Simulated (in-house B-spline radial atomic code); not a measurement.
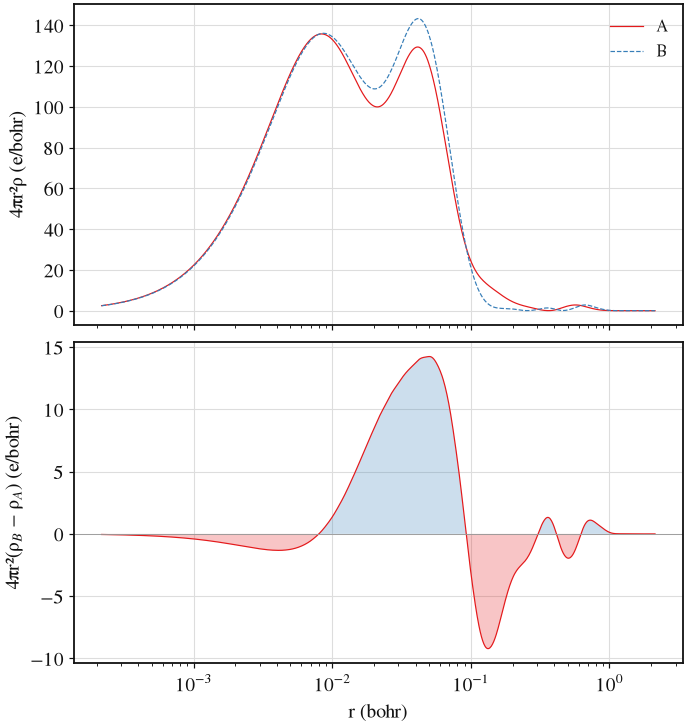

The U⁸¹⁺ ion was computed in two configurations: [He] 2s2 2p5 3s1 6g1 (open shells shared over both j by 2j + 1); [Ne] 6d1 (open shells shared over both j by 2j + 1). Level of theory: Dirac-Hartree-Fock, average of configuration, Fermi nucleus, basis-set limit. Computed with an in-house B-spline radial code.

The plot shows both radial densities and the radial density of run B less that of run A; on the logarithmic r axis, areas aren't charges.

Which run is A and which is B? Where does the charge move?

Answer. A is [He] 2s2 2p5 3s1 6g1 (open shells shared over both j by 2j + 1); B is [Ne] 6d1 (open shells shared over both j by 2j + 1). B holds 1.1 electrons more than A where the difference is positive (most at r = 0.050 bohr) and 1.1 electrons fewer where it is negative (most at r = 0.13 bohr), with no net change. The energy of B less that of A is −14.25 keV.

Time and hardware: of two timed runs behind this, the shorter took 0.61 s of wall time and the longer 0.64 s, on one thread (processor not recorded).
